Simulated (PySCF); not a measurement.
Core-level calculation, with input and output: C5H8Si

C5H8Si, computed with delta-SCF UKS B3LYP, pcX-2 on the ionised atom, pcseg-1 elsewhere, spin-free X2C (PySCF 2.14.0).

Figures and captions count atoms from 1; the log counts them from 0 in places.

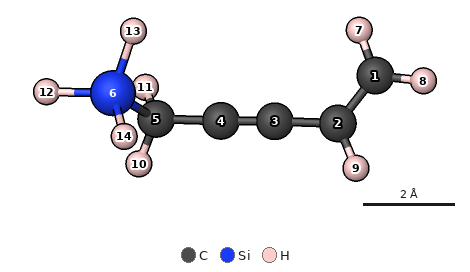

**Figure 1.** The structure (ball-and-stick view, seen at a tilt; atoms are numbered from 1 in the order of the input).

## Input
```
{"job": {"kind": "xps", "xc": "B3LYP"}, "charge": 0, "multiplicity": 1}
C      3.096953     0.927260    -0.274481
C      2.290191     0.704254     0.774119
C      1.050116     0.011006     0.715198
C     -0.010196    -0.586762     0.696930
C     -1.301086    -1.239621     0.641838
Si    -2.658388    -0.037518     0.064867
H      2.840114     0.575977    -1.277004
H      4.036989     1.469342    -0.149766
H      2.585544     1.075548     1.763425
H     -1.586699    -1.637918     1.630798
H     -1.280973    -2.096425    -0.053975
H     -3.967912    -0.758979     0.022074
H     -2.330603     0.472113    -1.298430
H     -2.756135     1.106297     1.017704
```

The first line tells a small driver script what to run in PySCF; the rest is the geometry in Å.

Launched with:
```bash
OMP_NUM_THREADS=1 python <driver script> task.json out
```

## Output
```
ground state, core basis on atom 0 (C), 159 functions
  cycle   1  E = -485.33757536  |g| = 3.69e-01
  cycle   2  E = -485.33622773  |g| = 3.72e-01
  cycle   3  E = -485.37397058  |g| = 8.98e-02
  cycle   4  E = -485.37527517  |g| = 5.68e-02
  cycle   5  E = -485.37611319  |g| = 9.93e-03
  cycle   6  E = -485.37613011  |g| = 5.07e-03
  cycle   7  E = -485.37614004  |g| = 7.78e-04
  cycle   8  E = -485.37613899  |g| = 1.58e-04
  E(ground) = -485.37622933 Eh
hole in C 1s of atom 0
  cycle   1  E = -474.12852140  |g| = 1.51e+00
  cycle   2  E = -473.10052383  |g| = 1.97e+00
[... 92 cycles left out ...]
  cycle  11  E = -417.63294055  |g| = 2.41e-04
  E(ion) = -417.63304415 Eh   <S^2> = 0.7520   hole on atom = 1.000   binding energy = 1845.163 eV
hole in Si 2p of atom 5
  cycle   1  E = -481.17840013  |g| = 1.22e+00
  cycle   2  E = -480.86590630  |g| = 1.19e+00
  cycle   3  E = -481.39093337  |g| = 4.30e-01
  cycle   4  E = -481.47675676  |g| = 2.61e-01
  cycle   5  E = -481.50737711  |g| = 8.26e-02
  cycle   6  E = -481.51077580  |g| = 2.21e-02
  cycle   7  E = -481.51099257  |g| = 9.40e-03
  cycle   8  E = -481.51104381  |g| = 2.11e-03
  cycle   9  E = -481.51104706  |g| = 4.56e-04
  E(ion) = -481.51115067 Eh   <S^2> = 0.7527   hole on atom = 1.002   binding energy = 106.951 eV
  2p3/2 = 106.738 eV   2p1/2 = 107.356 eV
```

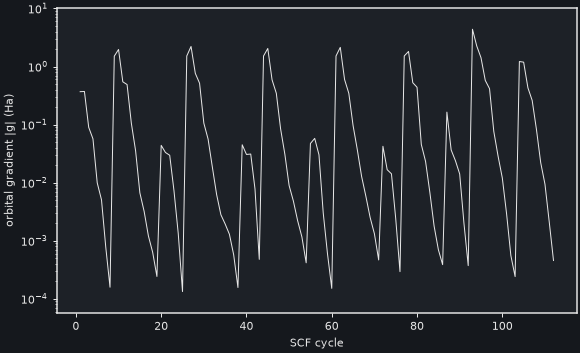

**Figure 2.** Convergence of the self-consistent field: orbital gradient |g| against the SCF cycle. All cycles printed in the log are drawn one after another.

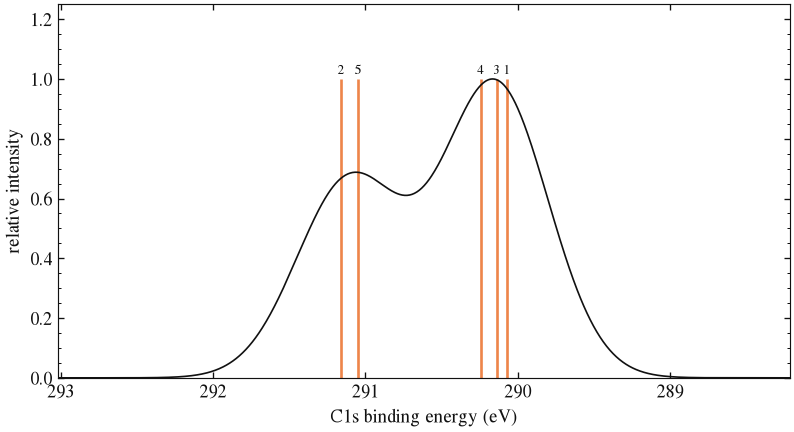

**Figure 3.** C1s binding energies by ΔSCF of the atoms computed, labelled by atom number, with a Gaussian envelope of 0.8 eV full width. They run from 290.07 eV (atom 1) to 291.16 eV (atom 2).

## Results in brief

- outcome: converged
- hardware: 1 CPU thread, shared host
- wall time: 41 s
- peak memory: 0.71 GiB

Hardware used: one thread of Intel Xeon 6975P-C. The machine was shared with other jobs.
